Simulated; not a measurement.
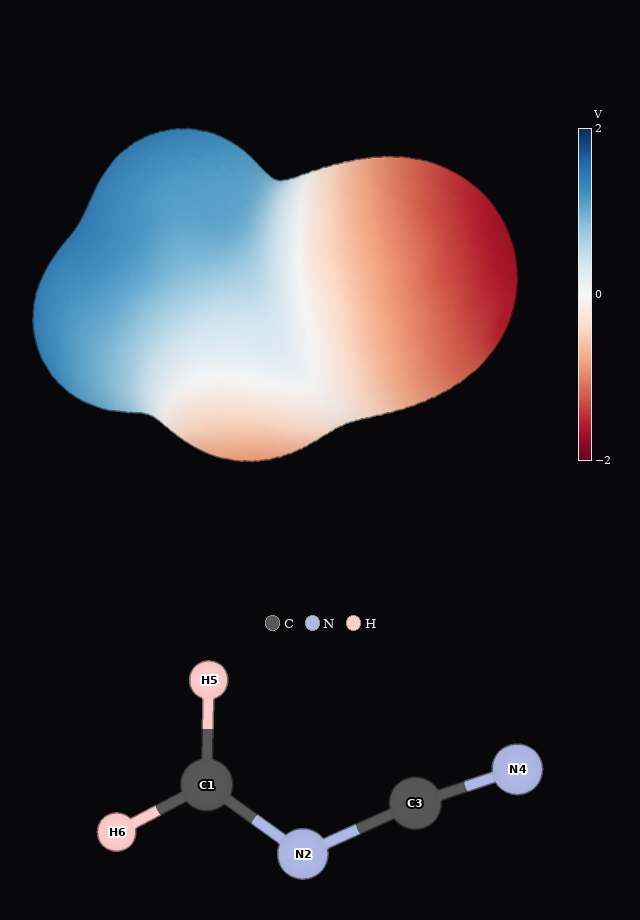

*C$_{2}$H$_{2}$N$_{2}$ (SMILES C=NC#N). The electrostatic potential painted on the density surface at 0.001 e/bohr³, seen at a tilt; the colour scale runs from red (negative) to blue (positive). The bare structure is drawn below in the same view.*

Computed with RKS PBE0-D4/def2-SVP.

```xyz
6

C    -0.3826    0.8408   -0.1950
N    -0.5383   -0.4221   -0.1898
C     0.4314   -1.2440    0.2115
N     1.2052   -2.0484    0.5392
H     0.5445    1.3450    0.1244
H    -1.2180    1.4648   -0.5366
```

> Where is the surface potential most negative and most positive?

The most negative region (about −1.7 V) lies over N4, the most positive (about +1.4 V) over C1, H5 and H6. N4 is a likely acceptor of a hydrogen bond.

The PBE0-D4/def2-SVP relaxation behind this (6 atoms in its input) took 22 s of wall time on one thread of Intel Xeon at 2.7 GHz, with a peak memory of 0.12 GiB. The host was shared, so the time is rough. The program was a development build.
